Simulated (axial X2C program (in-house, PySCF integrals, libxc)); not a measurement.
# Relativistic diatomic calculation, with input and output: AgLi⁻

AgLi⁻, single determinant with M_S = 1/2 and |Λ| = 0. Computed at this level: PBE0, spin-free X2C-1e, Ag dyall-acv3z, Li dyall-av3z (cores contracted) (axial X2C program (in-house, PySCF integrals, libxc)).

**The input**
```
{"zs": [47, 3], "q": -1, "bas": ["dyall-acv3z", "dyall-av3z"], "levels": ["PBE0", "HF", "BHandHLYP"], "cc": true, "r0": 2.61, "thr": -2.0, "nmax": 90, "npts": 10, "nst": 2, "ntry": 6}
```

The line is the task of a batch: nuclear charges, charge, bases, the levels to run, a first guess of the distance and further settings. This report covers PBE0 without spin-orbit coupling. The log is that of the reference distance 2.589 Å.

Hardware: 1 thread of Intel Xeon @ 2.60GHz (Ice Lake), 24 GiB of memory available, shared host.

The run was one of a batch that the task file lists, launched with:
```bash
python <driver script> task.json out
```

**The program's output**
```
spin-free X2C-1e  PBE0
basis functions 210  fitting functions 903  grid points 5088
iter        total energy     max residual
   1      -5322.503313620     2.99e+00
   2      -5322.677398740     9.02e-02
   3      -5322.677714302     1.14e-02
   4      -5322.678808912     3.41e-02
   5      -5322.678915944     8.69e-03
   6      -5322.678927606     3.16e-03
   7      -5322.678932962     2.71e-03
   8      -5322.678934247     1.08e-04
   9      -5322.678934576     3.44e-04
  10      -5322.678934904     1.28e-04
  11      -5322.678934979     6.22e-05
  12      -5322.678935055     8.60e-05
  13      -5322.678935069     3.33e-05
  14      -5322.678935072     6.34e-06
converged
one-electron -7405.94253967  Coulomb 2206.74363231  exact exchange -37.48417458  xc functional -114.81546949  nuclear repulsion 28.81961635
```

**The points of the curve**

```csv
R (Å),E (hartree),"dipole (D; origin at the first atom, positive when the second is positive)",highest filled (eV),lowest empty (eV)
2.434,−5322.678092,−11.91,0.52,1.26
2.511,−5322.678752,−11.60,0.50,1.27
2.589,−5322.678935,−11.31,0.48,1.28
2.680,−5322.678683,−11.01,0.46,1.29
2.770,−5322.678044,−10.73,0.43,1.30
```

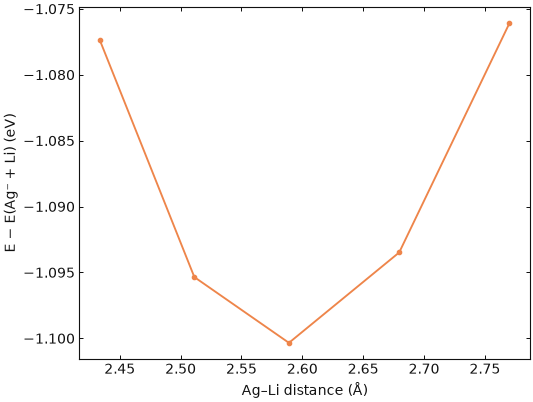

Fig. 1: Energy at 5 bond lengths, for one set of occupations held fixed; the line joins the points. A polynomial of degree 3 through 5 points gives rₑ = 2.585 Å, ωₑ = 265.3 cm⁻¹ and Bₑ = 0.3831 cm⁻¹. The minimum lies 1.10 eV below Ag⁻ + Li, each computed as one determinant at the same level.

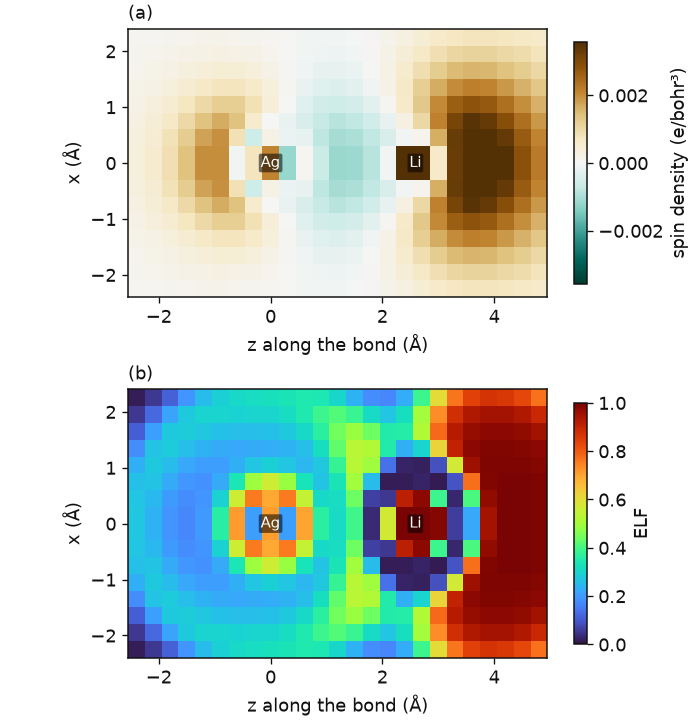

Fig. 2: (a) spin density; (b) electron localisation function, in a plane that holds the axis, at 2.59 Å, on points 0.3 Å apart (one half computed, the other mirrored); the structure near the nuclei is finer than these points.

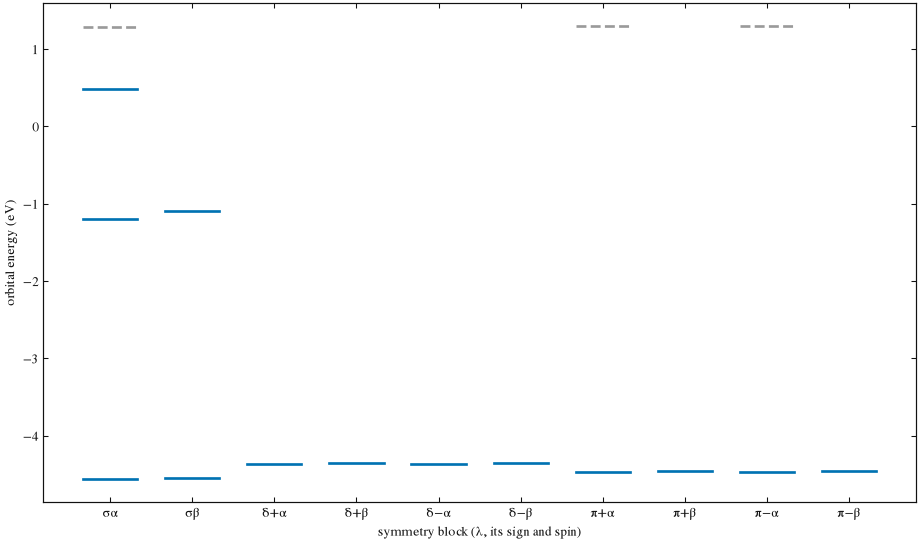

Fig. 3: Orbital energies near the frontier at 2.59 Å, filled (solid) and empty (dashed); a label such as π−α means λ = −1 and α spin. The highest filled orbital (σα; 47 % Li p, 28 % Li s) lies at 0.48 eV, the lowest empty one (σα; 94 % Li p, 2 % Li s) at 1.28 eV. A filled level above zero is held only by the finite basis .

**Summary**

- outcome: converged; a filled level lies above zero
- bond length rₑ: 2.585 Å
- ωₑ: 265.3 cm⁻¹
- energy at the minimum: −5322.67894 hartree
- depth below the fragments: 1.10 eV
- largest ⟨S²⟩ along the curve: 0.76
- wall time: 8.2 s
- peak memory: 0.84 GiB

**Remarks**

The highest filled level (PBE0, up to 0.52 eV) lies above zero. That is common for anions, where the functional's self-interaction leaves the outer electrons unbound; only the finite basis holds them, so such levels depend on it. To bear in mind: 5 of the 10 points asked for were kept.
